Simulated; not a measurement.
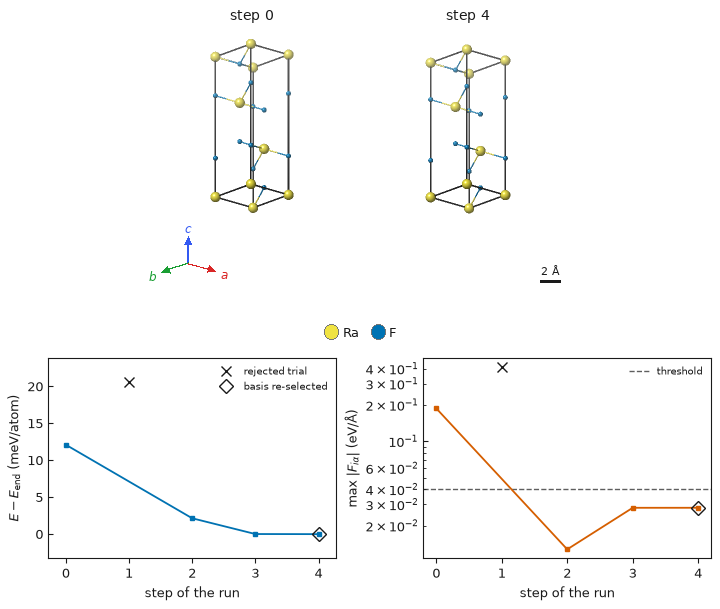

First and last geometry of a relaxation of crystalline RaF₂ (built on the CdCl2 type), with the history of the run. Style: ball-and-stick. Shown: the conventional cell (3 times the calculation's cell), from a free direction. Lengths and directions refer to the drawn axes.

Case: volume 29.329 Å^3/atom.

Method: DFT PBEsol, scalar-relativistic, plane waves, PAW. Set-up: plane-wave cutoff 600 eV; k-point mesh 6 × 6 × 6; occupations gaussian; smearing width 0.05 eV; no spin polarisation; cell relaxed at fixed volume; force threshold 0.04 eV/Å; at most 40 steps.

Q: What do the curves and the structures tell?

A: It converged. The largest moves relative to the cell, 0.054 Å, are those of F atoms. Ra stays in place. The drawn cell changes at constant volume: a = b 4.235 → 4.324 Å (+2.1 %), c 16.991 → 16.302 Å (−4.1 %). Near-neighbour distances that change, for instance: F–Ra 2.625 → 2.678 Å. The space group stays R-3m (No. 166). Over 2 accepted moves (4 points after the start) the energy falls by 12.1 meV per atom. Largest force component: 0.19 eV/Å at the start, 0.028 eV/Å at the end. Pressure: 1.55 GPa at the start and −0.79 GPa at the end. The line search rejected the trial step at point 1 of the run, counted from 0. The SCF was repeated once at an unchanged geometry on a basis and grid sized afresh for the cell, which shifted the energy by less than 0.05 meV per atom at most. The run took about 40 core-seconds on a shared host.
